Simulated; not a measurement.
The electronic bands computed for V wire of staggered 4-rings.

Level of theory: DFT PBE, plane waves, PAW; channels and complex bands of a perfect wire. Settings: cutoff 420 eV, 1×1×18 k-mesh, smearing width 0.05 eV. The program's warnings: xc potential rough in thin density.

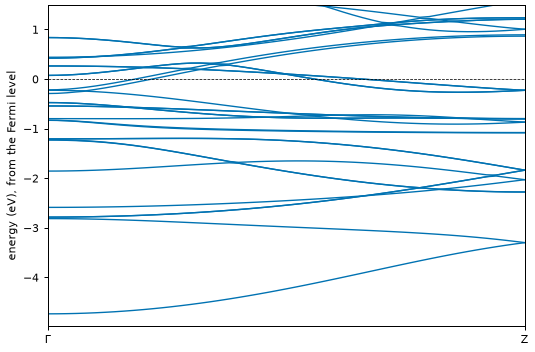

Electronic bands along the path.

Q: What are the main numbers here, and why do they look so?

Of the bands kept, 4 cross the Fermi level on this path. An even count of 104 valence electrons could fill 52 bands, but bands overlap in energy here, so the system is a metal.

Electronic bands along the path, in eV, zero at the Fermi level:

```
point  band 50  band 51  band 52  band 53  band 54  band 55  band 56  band 57
    Γ    -0.29    -0.23    -0.22     0.07     0.07     0.26     0.26     0.42
    Z    -0.80    -0.23    -0.23    -0.23    -0.23     0.87     0.89     1.00
```

Run time: 3.4 min on 8 threads of Arm Neoverse V2, shared host (SCF, transmission, bands and DOS, PBE, V, 8 atoms, k-mesh 1×1×18, cutoff 420 eV).

[Logs are printed without paths, hosts, clocks, repeated set-up lines and the standing remarks that a program may print on its own settings, such as how far it seeks lower states.]

[Hosts, paths, dates, database ids (printed as entryN), source tags and the programs' standing remarks are cut or masked in the printed files.]
